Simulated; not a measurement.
Geometry relaxation of Os

System: Os (P6₃/mmc, 2 atoms in the cell).
Method: DFT, PBEsol, dispersion d3bj, plane waves, PAW, no spin polarisation.

Figures and captions count atoms from 1; the log counts them from 0 in places.

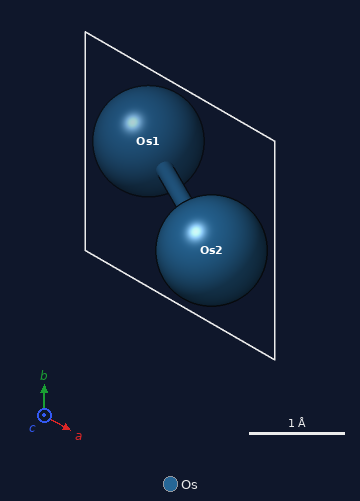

Fig. 1: The starting structure (ball-and-stick view of the cell of the calculation, along the c axis; atoms are numbered from 1 in the order of the input). An atom can appear more than once, as a periodic image. Near neighbours in the periodic cell (some may lie outside the picture): Os has 12 Os at 2.25 to 2.30 Å.

## Results in brief

- outcome: converged
- space group (tolerance 0.01 Å): P6₃/mmc (194)
- electrons treated: 32
- free energy: −22489.1104 eV
- Fermi energy: 46.422 eV
- pressure: 673.55 GPa
- final volume: 16.67 Å³
- largest force (length of the vector) at the end: under 0.001 eV/Å
- final cell: a = 2.287 Å, b = 2.287 Å, c = 3.678 Å, α = 90.00°, β = 90.00°, γ = 120.00°
- hardware: 1 thread of Arm Neoverse V1, 112 GiB of memory available, shared host
- wall time: 24 s
- peak memory: 0.36 GiB

## Remarks

Settings chosen away from the usual ones: kpoints.mp_grid.grid = [20, 20, 11], hamiltonian.dispersion = "d3bj". Spin–orbit coupling is left out, which matters for Os. The cell is under a pressure of 674 GPa at this level, so it is not at its equilibrium volume.

## Input file
```yaml
crystal:
  lattice:
    - [2.3010430443, 0.0, 0.0]
    - [-1.1505215221, 1.9927617315, 0.0]
    - [0.0, 0.0, 3.6345054352]
  atoms:
    - { symbol: Os, position: [0.3333333333, 0.6666666667, 0.25] }
    - { symbol: Os, position: [0.6666666667, 0.3333333333, 0.75] }
kpoints:
  mp_grid: { grid: [20, 20, 11] }
scf:
  occupations: { method: fermi_dirac, width: 0.05 }
hamiltonian:
  xc: pbesol
  pseudopotentials: { kind: paw }
  dispersion: d3bj
output:
  forces: true
  stress: true
relax:
  f_tol: 0.005
  max_steps: 30
  cell: { stress_tol: 0.35, fix: [volume] }
```

Command:
```bash
dft run input.yaml --threads 1 --pin off --max-ram 2048MiB --backend cpu --events-out ev --progress --plain --runs-dir out
```

## Log
```
Engine: dft, aarch64-unknown-linux-gnu
Pseudopotentials: kind: paw
Pseudopotential: Os, paw, valence charge 16, recommended cutoff 420 eV (normal), Os.paw
Functional definition: PBEsol
  exchange = pbesol_x
  correlation = pbesol_c
Crystal: 2 atoms, lattice volume = 16.666 Å³
Basis set: ecut = 420 eV, 313 PW (Γ), exchange–correlation on 32×32×50 points (8 copies of the dense FFT grid, shifted against one another)
Bands: 20, of which v1, the nominal top of the filled ones, is band 16 counted from 1 (15 counted from 0)
Symmetry: 24 space group operations
Space group: P63/mmc (ITA 194), of the structure as read, at distance tolerance 2.6e-5 Å
k-points: 264 of 4400
Non-local potential: Os, projectors of the file, l = 0: 3, l = 1: 2, l = 2: 2, l = 3: 1
PAW form: soft (Blöchl's): semilocal exchange-correlation on the pseudo side does not see the compensation charge
PAW frozen core: Os, regenerated for the run's functional, and the local potential with it (the file was generated under x = pbe(κ = 0.804, μ = 0.2195149727645171), c = pbe(β = 0.06672455060314922))
PAW one-centre angular grid: Os, 590 points (default); XC on 64 Gauss nodes
Initial density: superposition of atomic densities (neutral atoms: chi_scale 0, normalization atom), corrected by the library's trained network
Initial wavefunctions: pseudopotential atomic-orbital guess
Functional: x = pbesol(κ = 0.804, μ = 0.12345679012345678), c = pbesol(β = 0.046)
SCF iter   1: F=—  HF=-22489.119564 eV  |F-HF|=—  |Δ(HF+E_count)|=         —  Δρ=3.31e-2  dr2=6.94e-2  ethr=1.77e-3  ⟨swp⟩=5.6  Hψ=24551  notcnv=0
preconditioner: auto → none  [metal: Δε(μ)=0.010 eV  Ē_g=12.985 eV  σ=0.050 eV  W_gap=0.05  n_scr=2 (ndim 8)  ℏωp=36.4 eV  f_vac=0.000  D(μ)=0.62/eV (n_scr^D=2)  sad-step TF]
SCF iter   2: F=—  HF=-22489.092857 eV  |F-HF|=—  |Δ(HF+E_count)|=   2.67e-2  Δρ=1.94e-2  dr2=2.67e-2  ethr=2.17e-4  ⟨swp⟩=1.8  Hψ=7894  notcnv=0  defer=54
SCF iter   3: F=—  HF=-22489.078382 eV  |F-HF|=—  |Δ(HF+E_count)|=   1.45e-2  Δρ=1.01e-3  dr2=5.08e-5  ethr=8.36e-5  ⟨swp⟩=2.0  Hψ=8340  notcnv=0  defer=54
SCF iter   4: F=—  HF=-22489.078411 eV  |F-HF|=—  |Δ(HF+E_count)|=   2.92e-5  Δρ=3.52e-4  dr2=6.54e-6  ethr=1.59e-7  ⟨swp⟩=2.0  Hψ=9471  notcnv=0  defer=54
iter 5 did not close the SCF: its close was put off for the readings that it lacked (scf_convergence_deferred on its scf_iter line)
SCF iter   5: F=-22489.078408 eV  HF=-22489.078408 eV  |F-HF|=2.62e-8  |Δ(HF+E_count)|=   2.96e-6  Δρ=4.81e-5  dr2=6.29e-8  ethr=2.04e-8  ⟨swp⟩=2.4  Hψ=8988  notcnv=0  defer=54
SCF iter   6: F=-22489.078408 eV  HF=-22489.078408 eV  |F-HF|=1.46e-11  |Δ(HF+E_count)|=   1.86e-8  Δρ=1.81e-6  dr2=1.36e-10  ethr=1.97e-10  ⟨swp⟩=2.5  Hψ=17938  notcnv=0
SCF 1 converged in 6 iterations: F = -22489.078408 eV  dr2 = 1.36e-10
  greatest PAW one-centre occupation: 1.006 electrons in one spin orbital (limit 2), on the Os atom at site 1 (counted from 0), in its partial waves of l = 1
relax step   1: F+E_penalty+E_count = -22489.07840810 eV  Δ(F+E_penalty+E_count) = +0.000e0 eV  max|allowed force component| = 1.203e-16 eV/Å  Δτ_max = 0.0000 Å  P = +674.987 GPa  Ω = 16.666 Å³  fix = [volume]  reactions: volume +674.987 GPa  (6 SCF iters, dr2 threshold 1.00e-7 eV, accepted)
Initial density: handed on by an earlier stage of this run
Initial wavefunctions: those handed on with the density
iter 1 solved again at ethr=7.33e-6 eV; its pass at ethr=3.10e-3 eV (dr2=2.35e-3 eV) is discarded
SCF iter   1: F=—  HF=-22489.089002 eV  |F-HF|=—  |Δ(HF+E_count)|=         —  Δρ=5.23e-3  dr2=2.57e-3  ethr=7.33e-6  ⟨swp⟩=2.0  Hψ=29893  notcnv=0
preconditioner: auto → none  [metal: Δε(μ)=0.013 eV  Ē_g=12.968 eV  σ=0.050 eV  W_gap=0.06  n_scr=2 (ndim 8)  ℏωp=36.4 eV  f_vac=0.000  D(μ)=0.67/eV (n_scr^D=2)]
SCF iter   2: F=—  HF=-22489.088002 eV  |F-HF|=—  |Δ(HF+E_count)|=   1.00e-3  Δρ=1.87e-3  dr2=2.40e-4  ethr=7.33e-6  ⟨swp⟩=2.6  Hψ=8853  notcnv=0
SCF iter   3: F=—  HF=-22489.087921 eV  |F-HF|=—  |Δ(HF+E_count)|=   8.06e-5  Δρ=2.83e-4  dr2=2.62e-6  ethr=7.50e-7  ⟨swp⟩=2.4  Hψ=8089  notcnv=0
SCF iter   4: F=—  HF=-22489.087926 eV  |F-HF|=—  |Δ(HF+E_count)|=   4.97e-6  Δρ=1.00e-5  dr2=4.22e-9  ethr=8.18e-9  ⟨swp⟩=1.9  Hψ=7210  notcnv=0
iter 5 did not close the SCF: its close was put off for the readings that it lacked (scf_convergence_deferred on its scf_iter line)
SCF iter   5: F=-22489.087926 eV  HF=-22489.087926 eV  |F-HF|=1.02e-10  |Δ(HF+E_count)|=  8.48e-10  Δρ=1.80e-6  dr2=1.92e-10  ethr=1.32e-11  ⟨swp⟩=2.3  Hψ=9461  notcnv=0
SCF iter   6: F=-22489.087926 eV  HF=-22489.087926 eV  |F-HF|=1.09e-11  |Δ(HF+E_count)|=  4.37e-11  Δρ=2.87e-7  dr2=6.42e-12  ethr=1.00e-12  ⟨swp⟩=1.0  Hψ=15073  notcnv=0
SCF 2 converged in 6 iterations: F = -22489.087926 eV  dr2 = 6.42e-12
relax step   2: F+E_penalty+E_count = -22489.08792600 eV  Δ(F+E_penalty+E_count) = -9.518e-3 eV  max|allowed force component| = 1.388e-16 eV/Å  Δτ_max = 0.0000 Å  P = +673.189 GPa  Ω = 16.666 Å³  energy of the carried Pulay correction = +1.283e-5 eV  fix = [volume]  reactions: volume +673.189 GPa  (6 SCF iters, dr2 threshold 2.00e-7 eV, accepted)
iter 1 solved again at ethr=1.73e-6 eV; its pass at ethr=3.10e-3 eV (dr2=5.52e-4 eV) is discarded
SCF iter   1: F=—  HF=-22489.110683 eV  |F-HF|=—  |Δ(HF+E_count)|=         —  Δρ=2.48e-3  dr2=5.84e-4  ethr=1.73e-6  ⟨swp⟩=2.0  Hψ=29545  notcnv=0
preconditioner: auto → none  [metal: Δε(μ)=0.015 eV  Ē_g=12.968 eV  σ=0.050 eV  W_gap=0.08  n_scr=2 (ndim 8)  ℏωp=36.4 eV  f_vac=0.000  D(μ)=0.65/eV (n_scr^D=2)]
SCF iter   2: F=—  HF=-22489.110454 eV  |F-HF|=—  |Δ(HF+E_count)|=   2.28e-4  Δρ=8.82e-4  dr2=5.45e-5  ethr=1.73e-6  ⟨swp⟩=2.6  Hψ=8792  notcnv=0
SCF iter   3: F=—  HF=-22489.110433 eV  |F-HF|=—  |Δ(HF+E_count)|=   2.15e-5  Δρ=1.32e-4  dr2=5.70e-7  ethr=1.70e-7  ⟨swp⟩=2.4  Hψ=8264  notcnv=0
iter 4 did not close the SCF: its close was put off for the readings that it lacked (scf_convergence_deferred on its scf_iter line)
SCF iter   4: F=-22489.110433 eV  HF=-22489.110433 eV  |F-HF|=1.89e-9  |Δ(HF+E_count)|=   1.14e-7  Δρ=6.44e-6  dr2=3.25e-9  ethr=1.78e-9  ⟨swp⟩=2.0  Hψ=7950  notcnv=0
iter 5 did not close the SCF: its close was put off for the readings that it lacked (scf_convergence_deferred on its scf_iter line)
SCF iter   5: F=-22489.110433 eV  HF=-22489.110433 eV  |F-HF|=2.55e-11  |Δ(HF+E_count)|=  8.88e-10  Δρ=1.58e-6  dr2=9.38e-11  ethr=1.02e-11  ⟨swp⟩=2.0  Hψ=9060  notcnv=0
SCF iter   6: F=-22489.110433 eV  HF=-22489.110433 eV  |F-HF|=0.00e0  |Δ(HF+E_count)|=  7.28e-12  Δρ=2.10e-7  dr2=1.39e-12  ethr=1.00e-12  ⟨swp⟩=1.0  Hψ=11619  notcnv=0
SCF 3 converged in 6 iterations: F = -22489.110433 eV  dr2 = 1.39e-12
relax step   3: F+E_penalty+E_count = -22489.11043286 eV  Δ(F+E_penalty+E_count) = -2.251e-2 eV  max|allowed force component| = 9.252e-18 eV/Å  Δτ_max = 0.0000 Å  P = +673.563 GPa  Ω = 16.666 Å³  energy of the carried Pulay correction = +6.907e-6 eV  fix = [volume]  reactions: volume +673.563 GPa  (6 SCF iters, dr2 threshold 2.00e-7 eV, accepted)
iter 1 solved again at ethr=3.75e-10 eV; its pass at ethr=3.10e-3 eV (dr2=1.20e-7 eV) is discarded
SCF iter   1: F=—  HF=-22489.110438 eV  |F-HF|=—  |Δ(HF+E_count)|=         —  Δρ=3.89e-5  dr2=1.40e-7  ethr=3.75e-10  ⟨swp⟩=3.1  Hψ=28343  notcnv=0
preconditioner: auto → none  [metal: Δε(μ)=0.021 eV  Ē_g=12.968 eV  σ=0.050 eV  W_gap=0.10  n_scr=2 (ndim 8)  ℏωp=36.4 eV  f_vac=0.000  D(μ)=0.65/eV (n_scr^D=2)]
iter 2 did not close the SCF: its close was put off for the readings that it lacked (scf_convergence_deferred on its scf_iter line)
SCF iter   2: F=-22489.110439 eV  HF=-22489.110439 eV  |F-HF|=6.09e-9  |Δ(HF+E_count)|=   1.11e-6  Δρ=1.42e-5  dr2=1.35e-8  ethr=3.75e-10  ⟨swp⟩=2.6  Hψ=8640  notcnv=0
iter 3 did not close the SCF: its close was put off for the readings that it lacked (scf_convergence_deferred on its scf_iter line)
SCF iter   3: F=-22489.110439 eV  HF=-22489.110439 eV  |F-HF|=1.82e-11  |Δ(HF+E_count)|=   4.17e-9  Δρ=2.12e-6  dr2=1.47e-10  ethr=4.21e-11  ⟨swp⟩=2.4  Hψ=8096  notcnv=0
iter 4 did not close the SCF: its close was put off for the readings that it lacked (scf_convergence_deferred on its scf_iter line)
SCF iter   4: F=-22489.110439 eV  HF=-22489.110439 eV  |F-HF|=3.64e-12  |Δ(HF+E_count)|=  1.82e-11  Δρ=8.65e-8  dr2=4.22e-13  ethr=1.00e-12  ⟨swp⟩=1.3  Hψ=5416  notcnv=0
iter 5 did not close the SCF: its close was put off for the readings that it lacked (scf_convergence_deferred on its scf_iter line)
SCF iter   5: F=-22489.110439 eV  HF=-22489.110439 eV  |F-HF|=7.28e-12  |Δ(HF+E_count)|=  3.64e-12  Δρ=2.38e-8  dr2=3.39e-14  ethr=1.00e-12  ⟨swp⟩=1.0  Hψ=5280  notcnv=0
SCF iter   6: F=-22489.110439 eV  HF=-22489.110439 eV  |F-HF|=3.64e-12  |Δ(HF+E_count)|=    0.00e0  Δρ=6.69e-9  dr2=3.43e-15  ethr=1.00e-12  ⟨swp⟩=1.0  Hψ=11616  notcnv=0
SCF 4 converged in 6 iterations: F = -22489.110439 eV  dr2 = 3.43e-15
relax step   4: F+E_penalty+E_count = -22489.11043895 eV  Δ(F+E_penalty+E_count) = -6.087e-6 eV  max|allowed force component| = 1.573e-16 eV/Å  Δτ_max = 0.0000 Å  P = +673.552 GPa  Ω = 16.666 Å³  energy of the carried Pulay correction = +7.003e-6 eV  fix = [volume]  reactions: volume +673.552 GPa  (6 SCF iters, dr2 threshold 2.00e-7 eV, accepted)
Initial wavefunctions: pseudopotential atomic-orbital guess (no wavefunctions were taken with the density)
iter 1 solved again at ethr=2.18e-8 eV; its pass at ethr=3.10e-3 eV (dr2=6.97e-6 eV) is discarded
SCF iter   1: F=—  HF=-22489.110429 eV  |F-HF|=—  |Δ(HF+E_count)|=         —  Δρ=4.82e-5  dr2=5.18e-8  ethr=2.18e-8  ⟨swp⟩=3.8  Hψ=38159  notcnv=0
SCF iter   2: F=—  HF=-22489.110430 eV  |F-HF|=—  |Δ(HF+E_count)|=   1.17e-6  Δρ=2.28e-5  dr2=1.07e-8  ethr=1.62e-10  ⟨swp⟩=2.3  Hψ=7616  notcnv=0
iter 3 did not close the SCF: its close was put off for the readings that it lacked (scf_convergence_deferred on its scf_iter line)
SCF iter   3: F=-22489.110430 eV  HF=-22489.110430 eV  |F-HF|=3.64e-11  |Δ(HF+E_count)|=   1.84e-9  Δρ=1.30e-6  dr2=3.27e-11  ethr=3.34e-11  ⟨swp⟩=1.8  Hψ=8356  notcnv=0
iter 4 did not close the SCF: its close was put off for the readings that it lacked (scf_convergence_deferred on its scf_iter line)
SCF iter   4: F=-22489.110430 eV  HF=-22489.110430 eV  |F-HF|=7.28e-12  |Δ(HF+E_count)|=  2.91e-11  Δρ=1.70e-7  dr2=7.63e-13  ethr=1.00e-12  ⟨swp⟩=1.1  Hψ=5328  notcnv=0
iter 5 did not close the SCF: its close was put off for the readings that it lacked (scf_convergence_deferred on its scf_iter line)
SCF iter   5: F=-22489.110430 eV  HF=-22489.110430 eV  |F-HF|=7.28e-12  |Δ(HF+E_count)|=    0.00e0  Δρ=7.15e-9  dr2=4.21e-15  ethr=1.00e-12  ⟨swp⟩=1.0  Hψ=5280  notcnv=0
iter 6 did not close the SCF: its close was put off for the readings that it lacked (scf_convergence_deferred on its scf_iter line)
SCF iter   6: F=-22489.110430 eV  HF=-22489.110430 eV  |F-HF|=3.64e-12  |Δ(HF+E_count)|=  3.64e-12  Δρ=1.71e-9  dr2=1.68e-16  ethr=1.00e-12  ⟨swp⟩=1.0  Hψ=5280  notcnv=0
SCF iter   7: F=-22489.110430 eV  HF=-22489.110430 eV  |F-HF|=1.09e-11  |Δ(HF+E_count)|=  1.09e-11  Δρ=6.02e-10  dr2=2.75e-17  ethr=1.00e-12  ⟨swp⟩=1.4  Hψ=11821  notcnv=0
SCF 5 converged in 7 iterations: F = -22489.110430 eV  dr2 = 2.75e-17
relax step   5: F+E_penalty+E_count = -22489.11043043 eV  Δ(F+E_penalty+E_count) = +8.522e-6 eV  max|allowed force component| = 1.295e-16 eV/Å  Δτ_max = 0.0000 Å  P = +673.548 GPa  Ω = 16.666 Å³  fix = [volume]  reactions: volume +673.548 GPa  stress off target by 3.31e-3 GPa on what of the cell is left free  SCF on the basis re-selected at this cell (its energy is not comparable with the rows above)  (7 SCF iters)
```

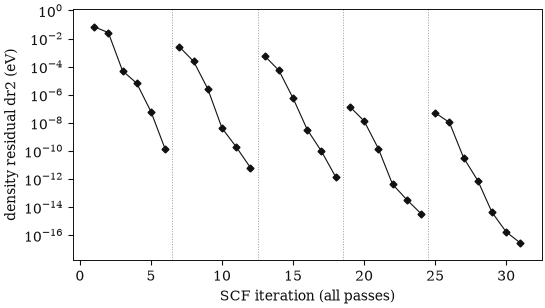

Fig. 2: Convergence of the self-consistent field: density residual dr2 against the SCF iteration. The dotted lines part the SCF passes of the relaxation: geometry steps, rejected trials and re-solves on a re-selected basis. The 5 passes take 6 to 7 iterations each, 31 in all.

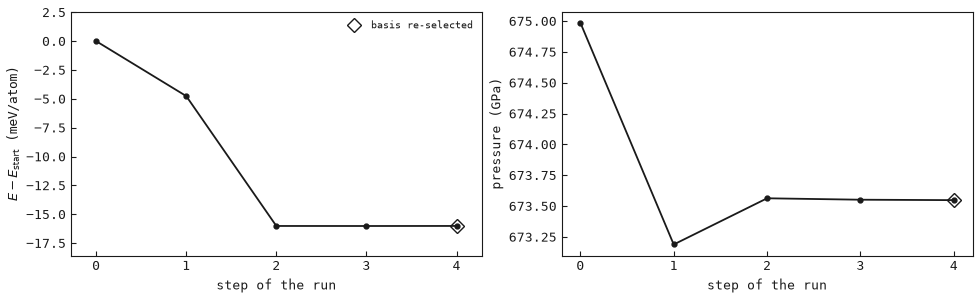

Fig. 3: Progress of the relaxation, step by step (the first geometry is step 0 here and step 1 in the log).

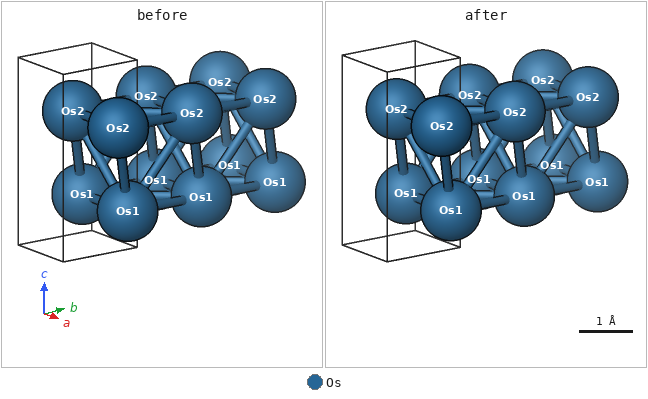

Fig. 4: Before (left) and after (right) the relaxation, at one scale (ball-and-stick view of the cell of the calculation, repeated 2 × 3 × 1, seen slightly off an axis). The atoms keep their places relative to the cell (all moves are under 0.005 Å). The drawn cell changes at constant volume: a = b 2.301 → 2.287 Å (−0.6 %), c 3.635 → 3.678 Å (+1.2 %). Distances before and after: Os1–Os1 2.301 → 2.287 Å, Os1–Os2 2.251 → 2.264 Å. The space group stays P6_3/mmc (No. 194). Over 3 geometry steps the energy falls by 16.0 meV per atom. All forces vanish by symmetry, so only the cell relaxes. Pressure: 674.99 GPa at the start and 673.55 GPa at the end. A last SCF at the same geometry on a re-selected plane-wave basis shifts the energy by +0.0 meV per atom. (Atoms are counted from 1 in the order of the input.)

```
basis re-selected at this cell: Δ(F+E_penalty+E_count) = +8.522e-6 eV, ΔP = -0.003 GPa vs the last step (what re-selecting the basis moved, of the pressure what is left beyond the Pulay correction that the steps carried, after the strain that the cell walked since its last selection, with what the two solves' SCF thresholds leave and, on support functions, any second-order correction that the steps lacked; it is no measure of the basis error at this ecutwfc). This SCF's stress stands 3.31e-3 GPa from its target on what of the cell is left free (relax.cell.stress_tol is 3.50e-1 GPa) and its largest allowed force component is 1.30e-16 eV/Å (relax.f_tol is 5.00e-3 eV/Å): within both
SCF converged after 7 iterations
Free energy (F): -22489.110430 eV
Harris-Foulkes:  -22489.110430 eV  (|F-HF|=1.09e-11)
Internal energy: -22489.105123 eV  (E = F + TS)
E sigma→0 (E₀):  -22489.107777 eV
Entropy (-TS):   -0.005308 eV (-2.654 meV/atom)
Fermi energy:    46.422103 eV
--- Per-component energies (eV) ---
  E_band       = 444.055944
  E_kinetic    = 1213.084007
  E_local      = -534.691142  (includes V_loc(G=0)·N_el)
  E_nonlocal   = 23.701945
  E_hartree    = 393.582615
  E_xc         = -555.557651
  E_vxc        = -600.338746  (∫ρ·V_xc dr)
  E_paw        = -17776.190943  (= ΣΔE_a)
  E_vpaw       = -444.865279  (= ΣTr[D̂ρ^β])
  E_aug_tail   = -0.000071  (compensation charges beyond the density's cutoff)
  E_ewald      = -5251.277611
  E_disp       = -2.252137  (pairwise vdW)
  E_core_change = 0.495866  (= ΣΔE_core)
  E_smearing   = -0.005308  (= −TS)
  E_closure    = 0.000000  (closes the sum)
  Σ components = -22489.110430   (vs F -22489.110430, Δ=0.00e0)
--- Forces (eV/Å), atoms counted from 1 ---
  atom   1  Os     0.00000000     0.00000000     0.00000000
  atom   2  Os    -0.00000000    -0.00000000     0.00000000
  max |Σ_I F_I| component: 3.70e-17 eV/Å
--- Stress (GPa, compression-positive) ---
      673.549818       0.000000       0.000000
        0.000000     673.549818       0.000000
        0.000000       0.000000     673.544852
  P = ⅓ Tr σ = 673.5482 GPa (6735.482 kbar)
--- Relaxed structure (4 steps of the walk, 4 accepted, 1 SCFs on fresh bases) ---
  F+E_penalty+E_count = -22489.11043043 eV   max|allowed force component| = 1.295e-16 eV/Å   (the final SCF, on the basis selected at the relaxed cell)
  cell:  # Å, volume = 16.6658 Å³
    - [2.287405782698486, -2.8696382220987867e-11, 0.0]
    - [-1.1437028913243914, 1.9809515165946647, 0.0]
    - [0.0, 0.0, 3.6779716634471735]
  atoms:
    - { symbol: Os, position: [0.3333333333333334, 0.6666666666666669, 0.25] }
    - { symbol: Os, position: [0.6666666666666667, 0.3333333333333334, 0.75] }
```

## Trajectory as extended XYZ (Å, eV, eV/Å), 5 frames, from step=1 to step=5
```
2
Lattice="2.3010 0.0000 0.0000 -1.1505 1.9928 0.0000 0.0000 0.0000 3.6345" Properties=species:S:1:pos:R:3:forces:R:3 step=1 energy=-22489.07841 pressure_GPa=674.99
Os    0.0000    1.3285    0.9086    0.0000   0.0000   0.0000
Os    1.1505    0.6643    2.7259    0.0000   0.0000   0.0000
2
Lattice="2.2762 0.0000 0.0000 -1.1381 1.9713 0.0000 0.0000 0.0000 3.7141" Properties=species:S:1:pos:R:3:forces:R:3 step=2 energy=-22489.08793 pressure_GPa=673.19
Os    0.0000    1.3142    0.9285    0.0000   0.0000   0.0000
Os    1.1381    0.6571    2.7856    0.0000   0.0000   0.0000
2
Lattice="2.2876 0.0000 0.0000 -1.1438 1.9811 0.0000 0.0000 0.0000 3.6774" Properties=species:S:1:pos:R:3:forces:R:3 step=3 energy=-22489.11043 pressure_GPa=673.56
Os    0.0000    1.3207    0.9193    0.0000   0.0000   0.0000
Os    1.1438    0.6604    2.7580    0.0000   0.0000   0.0000
2
Lattice="2.2874 0.0000 0.0000 -1.1437 1.9810 0.0000 0.0000 0.0000 3.6780" Properties=species:S:1:pos:R:3:forces:R:3 step=4 energy=-22489.11044 pressure_GPa=673.55
Os    0.0000    1.3206    0.9195    0.0000   0.0000   0.0000
Os    1.1437    0.6603    2.7585    0.0000   0.0000   0.0000
2
Lattice="2.2874 0.0000 0.0000 -1.1437 1.9810 0.0000 0.0000 0.0000 3.6780" Properties=species:S:1:pos:R:3:forces:R:3 step=5 energy=-22489.11043 pressure_GPa=673.55
Os    0.0000    1.3206    0.9195    0.0000   0.0000   0.0000
Os    1.1437    0.6603    2.7585    0.0000   0.0000   0.0000
```
